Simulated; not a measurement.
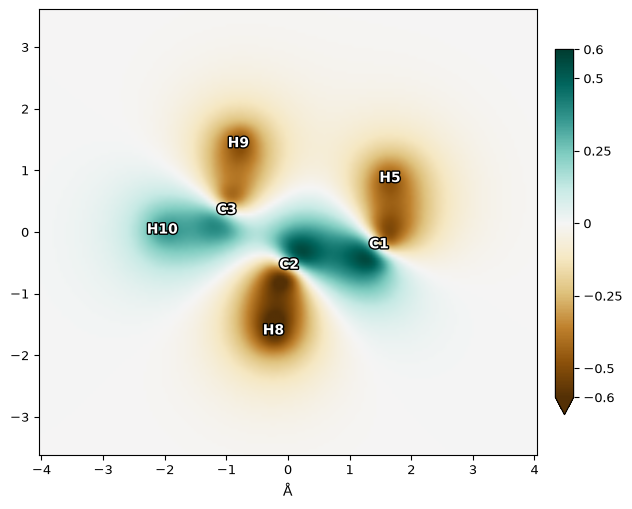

C3H6Na (charge +1). The HOMO−1 on the plane of atoms C2, C3 and H9 (values in Å⁻³ᐟ²; the overall sign is arbitrary).

Geometry: B3LYP-D3(BJ)/def2-SVP.

The calculation used isolated molecule in a Gaussian basis; Kohn-Sham density functional theory, functional PBE0.

```csv
atom,x (Å),y (Å),z (Å)
C,-0.5444,1.4354,0.7040
C,-1.4451,0.2821,1.0126
C,-2.1372,-0.4427,0.1083
Na,-4.1821,1.1055,0.4819
H,-0.5723,1.7216,-0.3580
H,-0.7751,2.3144,1.3291
H,0.4946,1.1592,0.9549
H,-1.4931,-0.0244,2.0673
H,-2.0509,-0.2404,-0.9675
H,-2.6815,-1.3471,0.4051
```

Q: Describe this orbital and give its energy.

A: By Hirshfeld shares it lies mainly on C2 (about 25 %), C1 (about 20 %), H8 (about 15 %), C3 (about 15 %), H5 (about 10 %) and H9 (about 10 %). Its energy is −14.22 eV.

Time and hardware: the run behind this (10 atoms in its input) took 5.4 s on 2 threads of Arm Neoverse V1. The host was shared, and the program was a development build.
